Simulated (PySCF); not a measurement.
Spin–spin coupling calculation of C5H11ClSi

C5H11ClSi, computed with WP04/def2-SVPD indirect spin-spin coupling, non-relativistic, gas phase (PySCF 2.14.0).

The geometry comes from this level: GFN2-xTB. Figures and captions count atoms from 1; the log counts them from 0 in places.

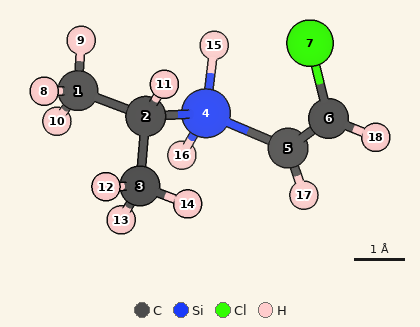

Fig. 1: The input geometry (ball-and-stick view, seen at a tilt; atoms are numbered from 1 in the order of the input).

The input
```
{"job": {"kind": "j", "xc": "WP04", "basis": "def2-SVPD"}, "charge": 0, "multiplicity": 1}
C     -1.733118     1.402106    -0.488961
C     -0.731476     0.496829     0.222828
C     -1.431740    -0.758805     0.739585
Si     0.733801     0.059338    -0.925930
C      1.911389    -1.106374    -0.020291
C      2.676701    -0.744042     0.993816
Cl     2.680395     0.866769     1.594890
H     -2.551979     1.669469     0.178372
H     -1.255331     2.318417    -0.828016
H     -2.155248     0.898047    -1.356045
H     -0.347963     1.043161     1.091003
H     -2.254375    -0.493267     1.403035
H     -1.840336    -1.338893    -0.085670
H     -0.738104    -1.390333     1.291308
H      1.444704     1.274752    -1.333076
H      0.248098    -0.662347    -2.109894
H      1.978491    -2.137765    -0.334546
H      3.357331    -1.390746     1.529277
```

The first line tells a small driver script what to run in PySCF; the rest is the geometry in Å.

Launched with:
```bash
OMP_NUM_THREADS=1 python <driver script> task.json out
```

Log
```
coarse grid: 15504 points
cycle   1  E = -958.8202510320  dE =  3.659e-01  |g| = 6.925e-01  |ddm| = 7.155e+00
cycle   2  E = -958.7077941304  dE =  1.125e-01  |g| = 9.324e-01  |ddm| = 2.516e+00
cycle   3  E = -958.9435343078  dE = -2.357e-01  |g| = 1.744e-01  |ddm| = 1.455e+00
cycle   4  E = -958.9512099670  dE = -7.676e-03  |g| = 6.398e-02  |ddm| = 3.715e-01
cycle   5  E = -958.9522154261  dE = -1.005e-03  |g| = 2.080e-02  |ddm| = 1.321e-01
cycle   6  E = -958.9523242619  dE = -1.088e-04  |g| = 4.675e-03  |ddm| = 3.550e-02
cycle   7  E = -958.9523295928  dE = -5.331e-06  |g| = 1.006e-03  |ddm| = 1.029e-02
final grid: 138808 points
cycle   8  E = -959.1049981838  dE = -6.625e-05  |g| = 8.766e-03  |ddm| = 1.798e-01
cycle   9  E = -959.1049811270  dE =  1.706e-05  |g| = 1.177e-02  |ddm| = 3.408e-02
cycle  10  E = -959.1050188329  dE = -3.771e-05  |g| = 9.263e-04  |ddm| = 1.943e-02
cycle  11  E = -959.1050190473  dE = -2.144e-07  |g| = 3.736e-04  |ddm| = 2.084e-03
cycle  12  E = -959.1050190771  dE = -2.978e-08  |g| = 1.762e-04  |ddm| = 7.579e-04
cycle  13  E = -959.1050190849  dE = -7.831e-09  |g| = 4.856e-05  |ddm| = 3.330e-04
cycle  14  E = -959.1050190855  dE = -5.955e-10  |g| = 8.162e-06  |ddm| = 9.319e-05
```

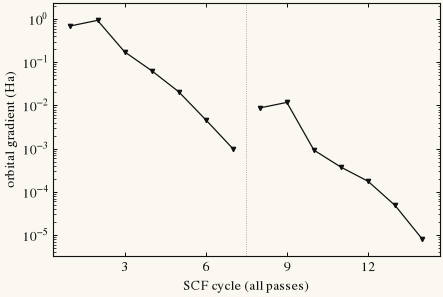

Fig. 2: Convergence of the self-consistent field: orbital gradient against the SCF cycle. The dotted line marks the change from a coarse to the final integration grid. The first 7 cycles use a coarse grid, the final grid takes over at cycle 8, and the field converges after 14 cycles in all.

```
converged SCF energy = -959.1050190855

Indirect spin-spin couplings (Hz)
  i      j    bonds     total        FC       PSO       DSO        SD
  0 C    1 C    1     76.783    76.829    -0.269     0.223         -
  0 C    2 C    2     -3.596    -3.447    -0.161     0.012         -
  0 C    3 Si   2      1.886     1.764     0.073    -0.012     0.062
  0 C    4 C    3      4.130     4.173     0.008    -0.051         -
  0 C    5 C    4     -0.250    -0.231     0.025    -0.044         -
  0 C    7 H    1    181.207   179.575     0.949     0.683         -
  0 C    8 H    1    173.816   172.129     0.995     0.691         -
  0 C    9 H    1    174.938   173.254     0.971     0.713         -
  0 C   10 H    2     -8.789    -8.837     0.103    -0.055         -
  0 C   11 H    3      3.712     3.676    -0.003     0.038         -
  0 C   12 H    3      2.269     2.239     0.005     0.025         -
  0 C   13 H    3     12.464    12.591     0.291    -0.419         -
  0 C   14 H    3      0.625     0.617    -0.007     0.016         -
  0 C   15 H    3      0.866     0.869    -0.003     0.000         -
  1 C    2 C    1     77.208    77.244    -0.263     0.227         -
  1 C    3 Si   1    -79.402   -79.287     1.386    -0.122    -1.379
  1 C    4 C    2      1.145     1.178    -0.062     0.029         -
  1 C    5 C    3      3.402     3.413    -0.022     0.011         -
  1 C    7 H    2     -7.243    -7.342     0.182    -0.083         -
  1 C    8 H    2     -5.735    -5.824     0.144    -0.055         -
  1 C    9 H    2     -6.881    -6.983     0.147    -0.045         -
  1 C   10 H    1    178.024   175.949     0.926     1.149         -
  1 C   11 H    2     -7.384    -7.480     0.170    -0.073         -
  1 C   12 H    2     -6.883    -6.979     0.132    -0.035         -
  1 C   13 H    2     -6.020    -6.117     0.118    -0.020         -
  1 C   14 H    2      5.453     5.633    -0.096    -0.084         -
  1 C   15 H    2      5.160     5.341    -0.078    -0.103         -
  1 C   16 H    3      1.310     1.417     0.069    -0.175         -
  1 C   17 H    4     -1.000    -0.921     0.127    -0.206         -
  2 C    3 Si   2      2.876     2.743     0.078    -0.013     0.069
  2 C    4 C    3      0.794     0.782    -0.025     0.037         -
  2 C    7 H    3      3.617     3.584    -0.007     0.039         -
  2 C    8 H    3     12.545    12.678     0.295    -0.428         -
  2 C    9 H    3      2.395     2.365    -0.001     0.030         -
  2 C   10 H    2     -8.769    -8.822     0.089    -0.037         -
  2 C   11 H    1    181.659   180.009     0.950     0.700         -
  2 C   12 H    1    173.858   172.164     0.959     0.735         -
  2 C   13 H    1    174.779   173.095     0.949     0.735         -
  2 C   14 H    3      5.076     5.331     0.127    -0.383         -
  2 C   15 H    3      0.815     0.818    -0.002    -0.001         -
  3 Si   4 C    1    -79.654   -79.790     1.347    -0.118    -1.093
  3 Si   5 C    2      6.906     7.085    -0.178    -0.001    -0.001
  3 Si   7 H    3    -13.633   -13.616    -0.232     0.258    -0.044
  3 Si   8 H    3     -2.081    -2.129     0.079    -0.065     0.035
  3 Si   9 H    3     -2.627    -2.665     0.057    -0.053     0.033
  3 Si  10 H    2      6.803     6.808     0.108    -0.005    -0.108
  3 Si  11 H    3    -12.830   -12.802    -0.244     0.260    -0.043
  3 Si  12 H    3     -2.849    -2.875     0.036    -0.054     0.044
  3 Si  13 H    3     -1.953    -1.971     0.027    -0.060     0.052
  3 Si  14 H    1   -187.247  -187.783     0.903    -0.330    -0.036
  3 Si  15 H    1   -172.571  -173.150     0.880    -0.307     0.005
  3 Si  16 H    2     -1.731    -2.016     0.198     0.126    -0.038
  3 Si  17 H    3     -9.474    -9.535    -0.207     0.284    -0.016
  4 C    5 C    1    197.702   206.351    -8.875     0.226         -
  4 C    7 H    4      2.064     2.160     0.136    -0.232         -
  4 C   10 H    3      0.017     0.011    -0.070     0.075         -
  4 C   11 H    4     -0.231    -0.213     0.156    -0.174         -
  4 C   13 H    4      0.371     0.111    -0.165     0.424         -
  4 C   14 H    2      2.921     3.092    -0.064    -0.107         -
  4 C   15 H    2      8.030     8.226    -0.142    -0.053         -
  4 C   16 H    1    209.645   208.521     0.204     0.920         -
  4 C   17 H    2     -3.404    -2.068    -0.874    -0.463         -
  5 C    7 H    5      0.200     0.274     0.112    -0.186         -
  5 C   10 H    4     -0.263    -0.248    -0.140     0.125         -
  5 C   13 H    5      0.212     0.050    -0.084     0.246         -
  5 C   14 H    3      4.244     4.373    -0.099    -0.029         -
  5 C   15 H    3      5.575     5.717     0.205    -0.347         -
  5 C   16 H    2     -4.654    -2.976    -1.386    -0.293         -
  5 C   17 H    1    271.514   270.897    -0.365     0.981         -
  7 H    8 H    2    -15.680   -15.289     2.146    -2.537         -
  7 H    9 H    2    -15.459   -15.090     2.093    -2.461         -
  7 H   10 H    3      3.914     3.760     0.248    -0.094         -
  7 H   11 H    4      0.277    -0.170    -0.976     1.423         -
  7 H   13 H    4     -0.514    -0.176     1.089    -1.427         -
  7 H   14 H    4     -0.783    -0.460     0.757    -1.080         -
  7 H   15 H    4     -0.750    -0.387     0.814    -1.176         -
  7 H   16 H    5     -0.224     0.121     0.659    -1.005         -
  7 H   17 H    6     -0.326    -0.026     0.569    -0.869         -
  8 H    9 H    2    -15.414   -15.097     2.123    -2.441         -
  8 H   10 H    3      2.625     2.428     0.261    -0.064         -
  8 H   11 H    4     -0.546    -0.193     1.124    -1.478         -
  8 H   12 H    4     -0.561    -0.186     1.150    -1.526         -
  8 H   13 H    4      1.567     2.003     1.291    -1.726         -
  8 H   14 H    4      0.613     0.050    -0.680     1.243         -
  8 H   15 H    4     -0.249    -0.038     0.194    -0.404         -
  8 H   16 H    5     -0.461     0.013     0.580    -1.053         -
  8 H   17 H    6     -0.369     0.006     0.538    -0.912         -
  9 H   10 H    3     10.828    11.490     1.949    -2.611         -
  9 H   12 H    4      0.320    -0.151    -0.868     1.338         -
  9 H   13 H    4     -0.536    -0.174     1.129    -1.491         -
  9 H   14 H    4     -0.267    -0.057     0.210    -0.420         -
  9 H   15 H    4      0.511     0.002    -0.642     1.151         -
  9 H   16 H    5     -0.319    -0.018     0.343    -0.644         -
  9 H   17 H    6     -0.353    -0.001     0.582    -0.934         -
 10 H   11 H    3      3.668     3.505     0.233    -0.070         -
 10 H   12 H    3     10.691    11.342     1.927    -2.577         -
 10 H   13 H    3      2.709     2.462     0.169     0.078         -
 10 H   14 H    3      0.431     0.468    -0.067     0.030         -
 10 H   15 H    3      4.101     5.387     0.913    -2.199         -
 10 H   16 H    4     -0.468    -0.048     0.658    -1.077         -
 10 H   17 H    5     -0.265     0.057     0.411    -0.734         -
 11 H   12 H    2    -15.392   -15.047     2.055    -2.401         -
 11 H   13 H    2    -15.846   -15.492     2.057    -2.412         -
 11 H   14 H    4      1.961     2.593     0.807    -1.438         -
 11 H   15 H    4     -0.724    -0.361     0.809    -1.172         -
 11 H   17 H    6     -0.210     0.002     0.526    -0.738         -
 12 H   13 H    2    -15.350   -15.071     2.031    -2.310         -
 12 H   14 H    4     -0.869     0.061     0.539    -1.469         -
 12 H   15 H    4      0.510     0.011    -0.641     1.140         -
 12 H   17 H    6     -0.219    -0.007     0.515    -0.727         -
 13 H   14 H    4     -0.836     0.080     0.515    -1.430         -
 13 H   15 H    4     -0.263    -0.036     0.209    -0.437         -
 13 H   16 H    5      0.458     0.126    -0.498     0.830         -
 14 H   15 H    2      6.744     8.189     0.372    -1.818         -
 14 H   16 H    3      2.057     3.023     0.804    -1.770         -
 14 H   17 H    4     -1.826    -1.276     0.774    -1.323         -
 15 H   16 H    3      1.776     1.560    -0.092     0.307         -
 16 H   17 H    3      8.010     8.091     0.271    -0.352         -
```

Summary

```csv
quantity,value
outcome,converged
total energy,−959.105019 hartree
HOMO,−8.56 eV
LUMO,−2.71 eV
dipole moment,1.15 D
hardware,"1 CPU thread, shared host"
wall time,72 s
peak memory,1 GiB
```

Notes

Settings chosen away from the usual ones: WP04/def2-SVPD.

Hardware used: one thread of Intel Xeon Platinum 8259CL. The machine was shared with other jobs.
